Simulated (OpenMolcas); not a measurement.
Excited-state calculation, with input and output: SiPH₅O₂ (part 1 of 4)

SiPH₅O₂, SMILES O[SiH2]OP, computed with CASSCF/ANO-XS-VDZ, DKH2 (OpenMolcas 26.06).

The geometry comes from this level: PBE0-D4/def2-TZVP.

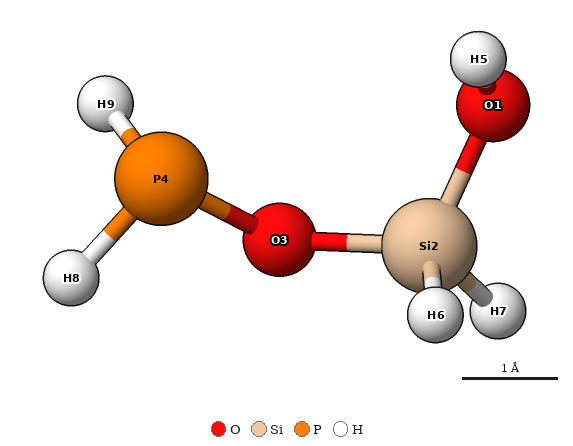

Figure 1. The structure (ball-and-stick view, seen at a tilt; atoms are numbered from 1 in the order of the input). Bond lengths as drawn: H–O 0.96 Å, H–P 1.42 Å, H–Si 1.47 to 1.49 Å, O–P 1.65 Å and O–Si 1.64 to 1.65 Å.

Summary:

- outcome: converged
- total energy: −783.702401 hartree
- CASSCF energy: −783.702401 hartree
- basis functions: 54
- hardware: 1 thread of Intel Xeon @ 2.50GHz (Skylake/Cascade Lake), 160 GiB of memory available, shared host
- wall time: 9 s
- peak memory: 0.37 GiB

Notes:

Further notes kept with the run: an active orbital turned away from the chosen space.

Input:
```
* H5O2PSi CASSCF
&GATEWAY
Coord
9
angstrom
O       -0.307900       1.144300      -1.642900
Si       0.817700       0.562000      -0.606400
O        0.302400      -0.778100       0.201800
P       -0.942200      -0.834900       1.277600
H       -0.998700       1.706900      -1.290600
H        1.170600       1.605300       0.391300
H        1.964500       0.123500      -1.421100
H       -0.305900      -1.590900       2.302600
H       -1.612000      -1.984300       0.770600
Basis
ANO-XS-MB
Group
NoSym
&SEWARD
Relativistic
R02E00
&RASSCF
FileOrb
$CurrDir/step1.LocOrb
Alter
2
1 15 25
1 26 29
Spin
1
Nactel
2 0 0
Inactive
24
Ras2
2
CIRoot
3 3 1
OrbListing
Nothing
>>> COPY $Project.RunFile RUNFIL1
>>> COPY $Project.RasOrb INPORB
&GATEWAY
Coord
9
angstrom
O       -0.307900       1.144300      -1.642900
Si       0.817700       0.562000      -0.606400
O        0.302400      -0.778100       0.201800
P       -0.942200      -0.834900       1.277600
H       -0.998700       1.706900      -1.290600
H        1.170600       1.605300       0.391300
H        1.964500       0.123500      -1.421100
H       -0.305900      -1.590900       2.302600
H       -1.612000      -1.984300       0.770600
Basis
ANO-XS-VDZ
Group
NoSym
RICD
&SEWARD
Relativistic
R02E00
>>> COPY $Project.RunFile RUNFIL2
&EXPBAS
&RASSCF
FileOrb
$Project.ExpOrb
Spin
1
Nactel
2 0 0
Inactive
24
Ras2
2
CIRoot
3 3 1
OrbListing
Nothing
```

Command:
```bash
export MOLCAS_MEM=1860
pymolcas step2.input > step2.log
```

What the program printed:
```
--- Start Module: gateway ---

                                              &GATEWAY

                       available to each process: 1.9 GB of memory, 1 thread

++    Symmetry information:
      ---------------------

                    Character Table for C1

                             E
                    a        1  x, y, xy, Rz, z, xz, Ry, yz, Rx, I
--

++    Basis set information:
      ----------------------

      Basis set label: O.ANO-XS...2S1P.

      Electronic valence basis set:
      ------------------
      Associated Effective Charge   8.000000 au
      Associated Actual Charge      8.000000 au
      Nuclear Model: Finite nucleus - Gaussian distribution
        Gaussian exponent, Xi/bohr**(-2):  5.86314E+08

      Shell  nPrim  nBasis  Cartesian Spherical Contaminant
         s       8       2        X
         p       4       1        X

      Basis set label: SI.ANO-XS...3S2P.

      Electronic valence basis set:
      ------------------
      Associated Effective Charge  14.000000 au
      Associated Actual Charge     14.000000 au
      Nuclear Model: Finite nucleus - Gaussian distribution
        Gaussian exponent, Xi/bohr**(-2):  4.34677E+08

      Shell  nPrim  nBasis  Cartesian Spherical Contaminant
         s      11       3        X
         p       7       2        X

      Basis set label: O.ANO-XS...2S1P.

      Electronic valence basis set:
      ------------------
      Associated Effective Charge   8.000000 au
      Associated Actual Charge      8.000000 au
      Nuclear Model: Finite nucleus - Gaussian distribution
        Gaussian exponent, Xi/bohr**(-2):  5.86314E+08

      Shell  nPrim  nBasis  Cartesian Spherical Contaminant
         s       8       2        X
         p       4       1        X

      Basis set label: P.ANO-XS...3S2P.

      Electronic valence basis set:
      ------------------
      Associated Effective Charge  15.000000 au
      Associated Actual Charge     15.000000 au
      Nuclear Model: Finite nucleus - Gaussian distribution
        Gaussian exponent, Xi/bohr**(-2):  4.11175E+08

      Shell  nPrim  nBasis  Cartesian Spherical Contaminant
         s      11       3        X
         p       7       2        X

      Basis set label: H.ANO-XS...1S.

      Electronic valence basis set:
      ------------------
      Associated Effective Charge   1.000000 au
      Associated Actual Charge      1.000000 au
      Nuclear Model: Finite nucleus - Gaussian distribution
        Gaussian exponent, Xi/bohr**(-2):  2.12482E+09

      Shell  nPrim  nBasis  Cartesian Spherical Contaminant
         s       4       1        X
--

++    Molecular structure info:
      -------------------------

                    ************************************************
                    **** Cartesian Coordinates / bohr, angstrom ****
                    ************************************************

     Center  Label                x              y              z                     x              y              z
        1      O1              -0.581847       2.162414      -3.104631             -0.307900       1.144300      -1.642900
        2      SI2              1.545229       1.062026      -1.145930              0.817700       0.562000      -0.606400
        3      O3               0.571453      -1.470396       0.381347              0.302400      -0.778100       0.201800
        4      P4              -1.780500      -1.577732       2.414314             -0.942200      -0.834900       1.277600
        5      H5              -1.887269       3.225574      -2.438881             -0.998700       1.706900      -1.290600
        6      H6               2.212113       3.033577       0.739450              1.170600       1.605300       0.391300
        7      H7               3.712367       0.233381      -2.685490              1.964500       0.123500      -1.421100
        8      H8              -0.578067      -3.006365       4.351283             -0.305900      -1.590900       2.302600
        9      H9              -3.046239      -3.749784       1.456223             -1.612000      -1.984300       0.770600

                    ***************************************
                    *    InterNuclear Distances / bohr    *
                    ***************************************

               1 O1            2 SI2           3 O3            4 P4            5 H5            6 H6
    1 O1       0.000000
    2 SI2      3.093835        0.000000
    3 O3       5.165215        3.113515        0.000000
    4 P4       6.773789        5.541131        3.110653        0.000000
    5 H5       1.810431        4.258486        6.004259        6.829103        0.000000
    6 H6       4.831366        2.808275        4.806847        6.325370        5.190721        0.000000
    7 H7       4.726216        2.784490        4.708894        7.711013        6.353736        4.671410
    8 H8       9.072318        7.160974        4.409194        2.690481        9.308996        7.570426
    9 H9       7.863122        7.141869        4.408930        2.690323        8.072834        8.612666

               7 H7            8 H8            9 H9
    7 H7       0.000000
    8 H8       8.855504        0.000000
    9 H9       8.871197        3.876328        0.000000

                    *******************************************
                    *    InterNuclear Distances / angstrom    *
                    *******************************************

               1 O1            2 SI2           3 O3            4 P4            5 H5            6 H6
    1 O1       0.000000
    2 SI2      1.637187        0.000000
    3 O3       2.733314        1.647601        0.000000
    4 P4       3.584535        2.932240        1.646087        0.000000
    5 H5       0.958039        2.253494        3.177317        3.613806        0.000000
    6 H6       2.556649        1.486075        2.543674        3.347242        2.746811        0.000000
    7 H7       2.501006        1.473489        2.491839        4.080492        3.362252        2.472004
    8 H8       4.800864        3.789424        2.333245        1.423741        4.926108        4.006097
    9 H9       4.160985        3.779314        2.333105        1.423658        4.271960        4.557627

               7 H7            8 H8            9 H9
    7 H7       0.000000
    8 H8       4.686131        0.000000
    9 H9       4.694435        2.051264        0.000000

                    **************************************
                    *    Valence Bond Angles / degree    *
                    **************************************
                          Atom centers                 Phi
                      6 H6       2 SI2      7 H7       113.29
                      8 H8       4 P4       9 H9        92.17
--

            Nuclear Potential Energy            233.15284550 au

--- Stop Module: gateway /rc=_RC_ALL_IS_WELL_ ---

--- Start Module: seward ---

                                              &SEWARD

                       available to each process: 1.9 GB of memory, 1 thread

               SEWARD will generate:
                  Multipole Moment integrals up to order  2
                  Kinetic Energy integrals
                  Nuclear Attraction integrals (finite nuclei - Gaussian type)
                  One-Electron Hamiltonian integrals
                  Velocity integrals
                  Relativistic Douglas-Kroll-Hess integrals:
                    - Parametrization         : EXP
                    - DKH order of Hamiltonian: 2
                    - DKH order of Properties : 0
                         - multipole moment operators
                         - electric potential operators
                         - contact operators
                  Orbital angular momentum around ( -0.1216  -0.0870   0.0062 )
                  Velocity quadrupole around ( -0.1216  -0.0870   0.0062 )
                  Two-Electron Repulsion integrals

                   Integrals are discarded if absolute value <: 1.00E-14
                   Integral cutoff threshold is set to       <: 1.00E-16

            Nuclear Potential Energy            233.15284550 au

      Basis set specifications :
      Symmetry species         a
      Basis functions           33

--- Stop Module: seward /rc=_RC_ALL_IS_WELL_ ---
--- Module seward spent 1 second ---

--- Start Module: rasscf ---

                                              &RASSCF

                       available to each process: 1.9 GB of memory, 1 thread

      Header of the ONEINT file:
      --------------------------

      OrdInt status: non-squared

      Cartesian coordinates in angstrom:
      -----------------------------------------------------
      No.  Label        X            Y            Z
      -----------------------------------------------------
       1   O1        -0.30790000   1.14430000  -1.64290000
       2   SI2        0.81770000   0.56200000  -0.60640000
       3   O3         0.30240000  -0.77810000   0.20180000
       4   P4        -0.94220000  -0.83490000   1.27760000
       5   H5        -0.99870000   1.70690000  -1.29060000
       6   H6         1.17060000   1.60530000   0.39130000
       7   H7         1.96450000   0.12350000  -1.42110000
       8   H8        -0.30590000  -1.59090000   2.30260000
       9   H9        -1.61200000  -1.98430000   0.77060000
      -----------------------------------------------------
      Nuclear repulsion energy =  233.15284550

++    Wave function specifications:
      -----------------------------

      Number of closed shell electrons          48
      Number of electrons in active shells       2
      Max number of holes in RAS1 space          0
      Max nr of electrons in RAS3 space          0
      Number of inactive orbitals               24
      Number of active orbitals                  2
      Number of secondary orbitals               7
      Spin quantum number                      0.0
      State symmetry                             1
--

++    Orbital specifications:
      -----------------------

      Symmetry species                           1
                                                 a
      Frozen orbitals                            0
      Inactive orbitals                         24
      Active orbitals                            2
      RAS1 orbitals                              0
      RAS2 orbitals                              2
      RAS3 orbitals                              0
      Secondary orbitals                         7
      Deleted orbitals                           0
      Number of basis functions                 33
--

++    CI expansion specifications:
      ----------------------------

      Number of CSFs                             3
      Number of spin combinations                3
      Number of determinants                     4
      Number of root(s) required                 3
      Root chosen for geometry opt.              3
      CI roots used                              1     2     3
      weights                                0.333 0.333 0.333
      highest root included in the CI            3
      max. size of the explicit Hamiltonian      3
--

++    Optimization specifications:
      ----------------------------

      RASSCF algorithm: Conventional
      Maximum number of macro iterations       200
      Maximum number of SX iterations          100
      Threshold for RASSCF energy            1.000E-08
      Threshold for max MO rotation          1.000E-01
      Threshold for max BLB element          1.000E-04
      Level shift parameter                  5.000E-01
      Make Quasi-Newton update
--

      The MO-coefficients are taken from the file:
      step1.LocOrb
      Title:Localised orbitals

      Total molecular charge    0.00

      Molecular orbitals exchanged:
        In symmetry  1 :  15  25
        In symmetry  1 :  26  29

      ************************************************************************************************************************
      *                                            Wave function control section                                             *
      ************************************************************************************************************************

                                         RASSCF iterations: Energy and convergence statistics
                                         ----------------------------------------------------

          iter iter root      energy       change     param      element    value   shift minimum  type update hh:mm:ss
 Nr of preliminary CI iterations:   1
        1   1   11    0  -782.86964395    0.00E+00   1.35E-01*  15  25 1 -1.10E-01*  0.23   0.00    SX    NO    0:00:00
        2   1   11    0  -782.92092825   -5.13E-02*  1.25E-01*  15  25 1 -9.71E-02*  0.18   0.00    SX    NO    0:00:00
        3   1   11    0  -782.95840396   -3.75E-02* -1.07E-01*  15  25 1 -8.30E-02*  0.19   0.00    SX    NO    0:00:00
        4   1   11    0  -782.98526719   -2.69E-02* -8.85E-02   15  25 1 -6.80E-02*  0.21   0.00    SX    NO    0:00:00
        5   1   10    0  -783.00553539   -2.03E-02* -2.51E-01*  15  25 1 -5.53E-02*  0.22   2.50    QN   YES    0:00:00
        6   1   10    0  -783.05374285   -4.82E-02* -1.86E-01*  26  29 1 -4.00E-02*  0.23   1.87    QN   YES    0:00:00
        7   1   10    0  -783.08040009   -2.67E-02*  1.41E-01*  26  29 1 -4.64E-02*  0.21   1.91    QN   YES    0:00:00
        8   1   10    0  -783.09819176   -1.78E-02*  1.42E-01*  24  25 1  4.41E-02*  0.20   1.68    QN   YES    0:00:00
        9   1   10    0  -783.11266748   -1.45E-02* -1.67E-01*  15  25 1  4.89E-02*  0.18   1.93    QN   YES    0:00:00
       10   1   10    0  -783.13043662   -1.78E-02* -1.86E-01*  15  25 1  4.74E-02*  0.17   2.18    QN   YES    0:00:00
       11   1   10    0  -783.15017422   -1.97E-02* -1.54E-01*  26  27 1  3.35E-02*  0.17   1.94    QN   YES    0:00:00
       12   1   11    0  -783.16510157   -1.49E-02* -1.10E-01*  26  27 1  2.72E-02*  0.16   1.83    QN   YES    0:00:00
       13   1   10    0  -783.17467745   -9.58E-03*  7.04E-02   24  25 1 -3.04E-02*  0.15   1.75    QN   YES    0:00:00
       14   1   10    0  -783.18004797   -5.37E-03* -4.56E-02   24  25 1 -2.26E-02*  0.15   1.61    QN   YES    0:00:00
       15   1   10    0  -783.18253274   -2.48E-03* -2.29E-02   15  25 1 -1.13E-02*  0.15   1.55    QN   YES    0:00:00
       16   1    9    0  -783.18342818   -8.95E-04* -1.10E-02   20  25 1  5.11E-03*  0.15   1.40    QN   YES    0:00:00
       17   1    9    0  -783.18364207   -2.14E-04* -1.15E-02   20  25 1  3.75E-03*  0.15   1.45    QN   YES    0:00:00
       18   1    8    0  -783.18372950   -8.74E-05*  1.61E-02   20  25 1  2.64E-03*  0.15   1.90    QN   YES    0:00:00
       19   1    9    0  -783.18381172   -8.22E-05*  1.65E-02   15  25 1  2.24E-03*  0.15   1.77    QN   YES    0:00:00
       20   1    8    0  -783.18387526   -6.35E-05* -1.32E-02   15  25 1  1.39E-03*  0.15   1.72    QN   YES    0:00:00
       21   1    8    0  -783.18391879   -4.35E-05* -8.81E-03   24  25 1 -1.54E-03*  0.15   1.67    QN   YES    0:00:00
       22   1    8    0  -783.18394588   -2.71E-05* -5.17E-03   24  25 1 -1.52E-03*  0.15   1.65    QN   YES    0:00:00
       23   1    8    0  -783.18396133   -1.55E-05* -3.40E-03   24  25 1 -8.99E-04*  0.16   1.55    QN   YES    0:00:00
       24   1    8    0  -783.18396769   -6.36E-06*  1.11E-03   24  29 1 -3.86E-04*  0.16   1.39    QN   YES    0:00:00
       25   1    7    0  -783.18396926   -1.57E-06* -3.74E-04   24  29 1 -1.15E-04*  0.16   1.29    QN   YES    0:00:00
       26   1    7    0  -783.18396957   -3.09E-07*  2.29E-04   15  25 1  8.94E-05   0.16   1.27    QN   YES    0:00:00
       27   1    6    0  -783.18396965   -8.04E-08* -1.26E-04   24  29 1  5.26E-05   0.16   1.30    QN   YES    0:00:00
       28   1    6    0  -783.18396968   -2.37E-08* -5.90E-05   24  29 1  2.82E-05   0.16   1.30    QN   YES    0:00:00
       29   1    5    0  -783.18396968   -5.45E-09   3.45E-05   18  25 1  1.67E-05   0.16   1.36    QN   YES    0:00:00
      Convergence after 29 iterations
       30   1    5    0  -783.18396968   -1.49E-09   3.45E-05   18  25 1  7.16E-06   0.16   1.36    QN   YES    0:00:00

      ************************************************************************************************************************
                                                      Wave function printout:
                       occupation of active orbitals, and spin coupling of open shells (u,d: Spin up or down)
      ************************************************************************************************************************

      Note: transformation to natural orbitals
      has been made, which may change the order of the CSFs.

      printout of CI-coefficients larger than  0.05 for root  1
      energy=    -783.490276
      conf/sym  11     Coeff  Weight
             1  20   0.96593 0.93302
             2  ud  -0.25832 0.06673

      printout of CI-coefficients larger than  0.05 for root  2
      energy=    -783.185415
      conf/sym  11     Coeff  Weight
             1  20   0.24509 0.06007
             2  ud   0.93275 0.87003
             3  02  -0.26439 0.06990

      printout of CI-coefficients larger than  0.05 for root  3
      energy=    -782.876218
      conf/sym  11     Coeff  Weight
             1  20   0.08316 0.00691
             2  ud   0.25148 0.06324
             3  02   0.96428 0.92984

      Natural orbitals and occupation numbers for root  1
      sym 1:   1.995236   0.004764
```
